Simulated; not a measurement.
# Cl₂GeH₃NO···H₂: what the fields show

```xyz
10

Ge    0.1970   -0.6042   -0.4414
H     0.8639    0.5405    1.9784
Cl    1.9086    0.6440   -0.9119
O    -1.1540    0.2882    0.2980
H    -1.7537    0.6050   -0.4057
Cl   -0.5366   -1.3499   -2.3461
N     0.6980   -2.0239    0.6785
H     0.1140   -2.0501    1.5215
H     1.6901   -1.9806    0.9342
H     0.9724   -0.1729    1.9706
```

Not at a stationary point (largest force 2.0 eV/Å).

Level of theory: RKS PBE/def2-SVP.

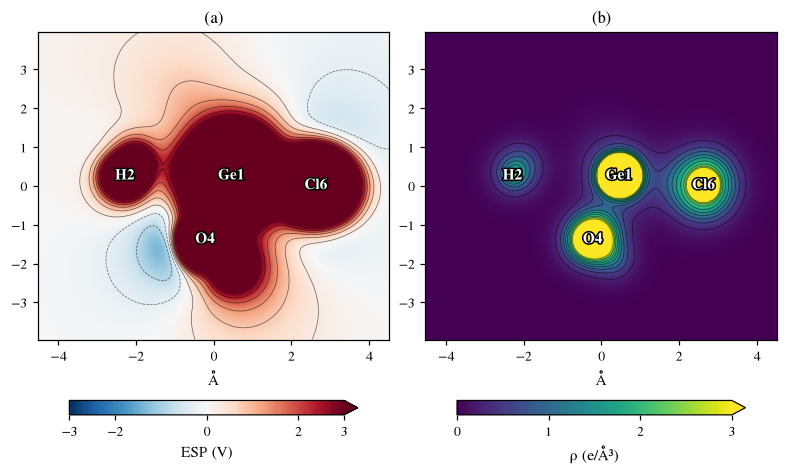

Figure 1. (a) electrostatic potential; (b) total electron density on the plane of atoms O4, Ge1 and Cl6.

Question: Describe what can be read from this map.

Answer: The plane passes through Ge, H, O and Cl nuclei. Ge–O (1.78 Å): ρ at the midpoint is about 0.96 e/Å³. Ge–Cl (2.17 Å): the density is about 0.7 e/Å³ at the midpoint. Outside the dense part of the complex the potential is most negative (−1.4 V) near O4.

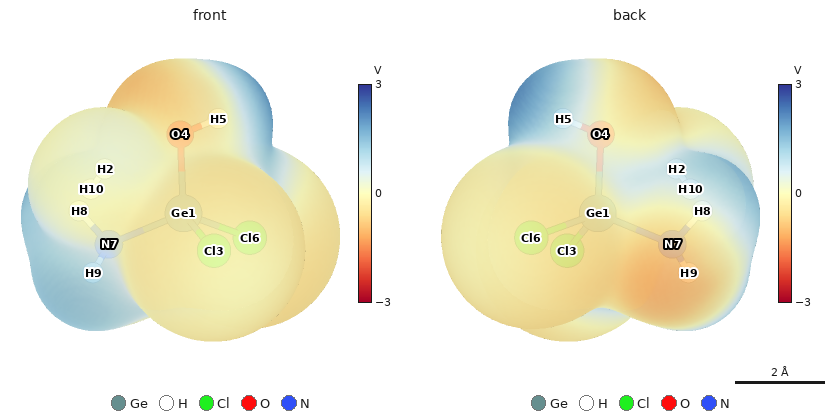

Figure 2. The electrostatic potential painted on the density surface at 0.001 e/bohr³, seen from the front and from behind; the colour scale runs from red (negative) to blue (positive).

Question: Which sites attract a positive test charge, and which a negative one?

Answer: A positive charge is drawn to the negative regions and a negative charge to the positive ones. The most negative region (about −1.1 V, or −25 kcal/mol for a unit charge) lies over N7, the most positive (about +2.0 V, or +46 kcal/mol for a unit charge) over H5. N7 is a likely acceptor of a hydrogen bond.

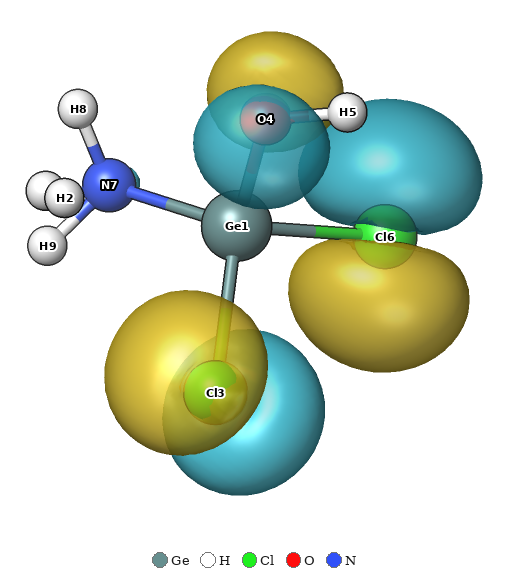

Figure 3. The HOMO−1 at ±0.1 Å⁻³ᐟ² (yellow and cyan are the two phases), seen from one side.

Question: Where does this orbital lie, and at what energy?

Answer: By Hirshfeld shares it lies mainly on Cl6 (about 40 %), Cl3 (about 35 %) and O4 (about 20 %); largely a combination of lone pairs on Cl6, Cl3 and O4. Its energy is −7.37 eV.

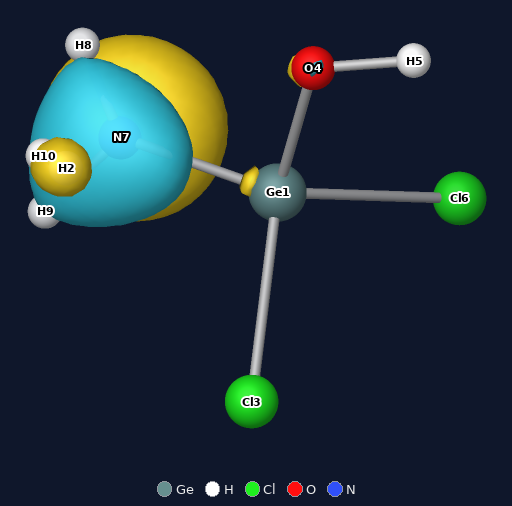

Figure 4. One frontier orbital at ±0.2 Å⁻³ᐟ² (yellow and cyan are the two phases), seen from one side.

Question: Which orbital is it: HOMO or LUMO?

Answer: The HOMO, at −6.46 eV. By Hirshfeld shares it lies mainly on N7 (about 70 %) and Ge1 (about 10 %); largely a lone pair of N7.

Cost: the PBE/def2-SVP relaxation behind this (10 atoms in its input) took 31 s (wall time) on 4 threads of Arm Neoverse V2, with a peak memory of 0.19 GiB. Command: `dft run input.yaml --threads 4 --pin off --max-ram 5120MiB --backend cpu --events-out ev --progress --plain --runs-dir out`. The host was shared, and the program was a development build.
